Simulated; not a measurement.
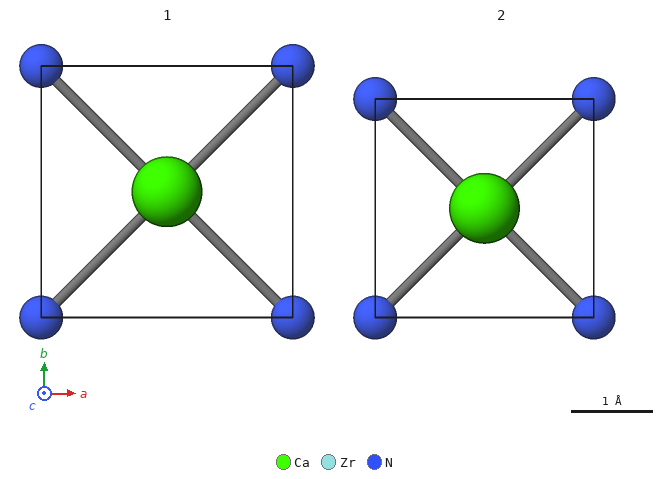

Two geometries of solid CaZrN (a generated structure, set up in P4/mmm) (coarse preliminary run), drawn at one scale. One is the start of a relaxation, the other its converged end. The picture is a ball-and-stick view of the cell of the calculation, seen along the c axis.

Method: DFT PBE, scalar-relativistic, plane waves, PAW. (plane-wave cutoff 420 eV; k-point mesh 6 × 6 × 2; occupations gaussian; smearing width 0.1 eV; no spin polarisation; cell and atoms relaxed; force threshold 0.04 eV/Å; at most 70 steps)

Question: Which one is relaxed?

Answer: Structure 1 is the relaxed one. The atoms keep their places relative to the cell (all moves are under 0.005 Å). The drawn cell changes as follows: a = b 2.719 → 3.130 Å (+15.1 %), c 7.905 → 7.423 Å (−6.1 %); the volume changes by +24.5 %. Among the contacts that change: Zr–Zr 2.719 → 3.130 Å, Ca–Ca 2.719 → 3.130 Å, N–Zr 1.922 → 2.213 Å. The space group stays P4/mmm (No. 123). Over 6 accepted moves (8 points after the start) the energy falls by 1364 meV per atom. All forces vanish by symmetry, so only the cell relaxes. The pressure goes from 59.01 to 0.10 GPa. At 2 points the geometry stayed and the basis and grid were re-selected for the new cell (energy shift of 26.7 meV per atom at most each time).

Limits of the set-up: the k-point mesh may be coarse for a cell with partly filled bands.

Run time: the PBE cell relaxation behind this (3 atoms in its input) needed 10 s of wall time on one thread of Intel Xeon 6975P-C (Granite Rapids), with a peak memory of 0.4 GiB. The command was `dft run input.yaml --threads 1 --pin off --max-ram 2560MiB --backend cpu --events-out ev --progress --plain --runs-dir out`. The host was shared, so the time is rough. The program was a development build.
